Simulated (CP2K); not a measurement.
# Trifluoroacetic acid: bond lengths and angles

Trifluoroacetic acid (C₂HF₃O₂), its geometry optimised with PBE in CP2K. Hydrogen atoms carry no label.

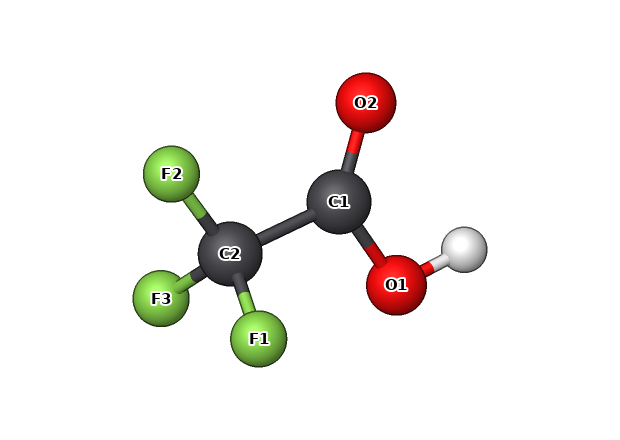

The atoms other than hydrogen don't lie in one plane. Among the bonds without hydrogen the shortest is a C–O bond with 1.211 Å, the longest a C–C bond with 1.555 Å. The four neighbours of C2 form a tetrahedron.

| bond | length (Å) |
| --- | --- |
| O1–C1 | 1.355 |
| C1–O2 | 1.211 |
| C1–C2 | 1.555 |
| C2–F1 | 1.364 |
| C2–F2 | 1.347 |
| C2–F3 | 1.362 |

| angle | degrees |
| --- | --- |
| O1–C1–O2 | 127.0 |
| O1–C1–C2 | 108.7 |
| O2–C1–C2 | 124.3 |
| C1–C2–F1 | 110.2 |
| C1–C2–F2 | 110.6 |
| C1–C2–F3 | 110.9 |
| F1–C2–F2 | 108.7 |
| F1–C2–F3 | 108.1 |
| F2–C2–F3 | 108.3 |

Measured cost: 4.1 min on 4 threads of Arm Neoverse V1, shared host (CP2K, relaxation, PBE, C2HF3O2, 8 atoms, basis TZV2P-MOLOPT).
